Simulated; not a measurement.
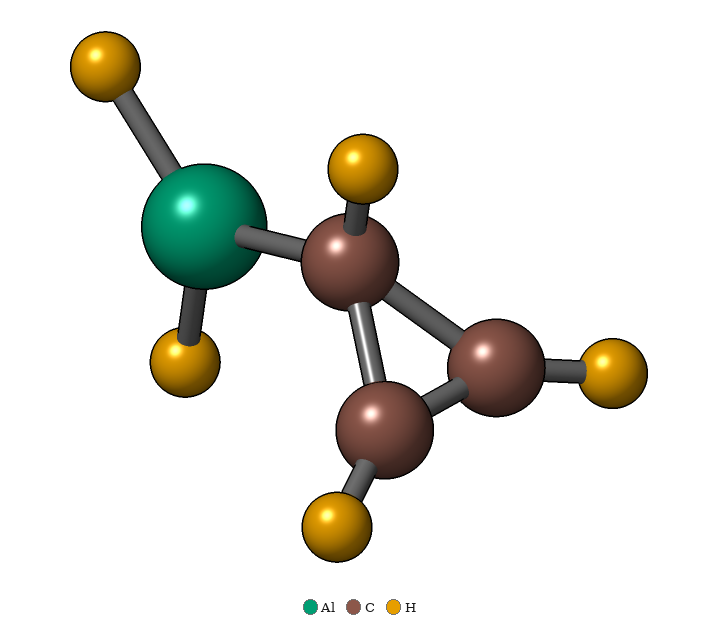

The picture comes from a calculation with the program.

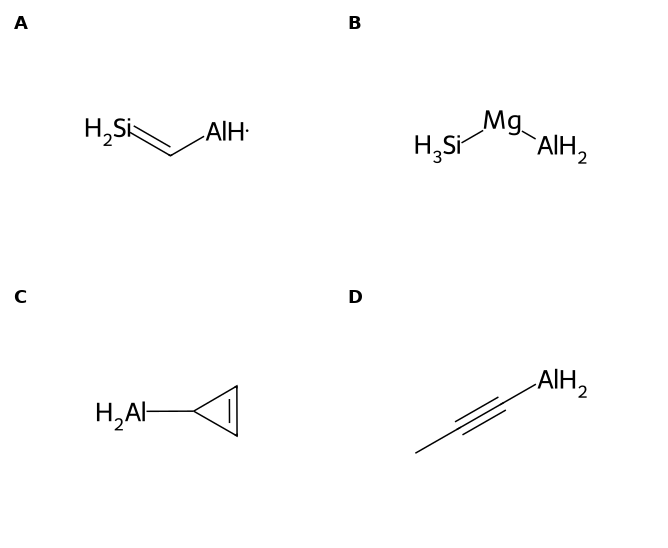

**Which structural formula matches the 3D model?**

C, `[AlH2][CH]1C=C1`.

Run times: 4 timed runs behind this (inputs of 7 to 9 atoms) took 10 to 80 s of wall time each, on 2 threads of various AMD EPYC, Arm Neoverse and Intel Xeon processors. The hosts were shared with other jobs. The program was a development build.
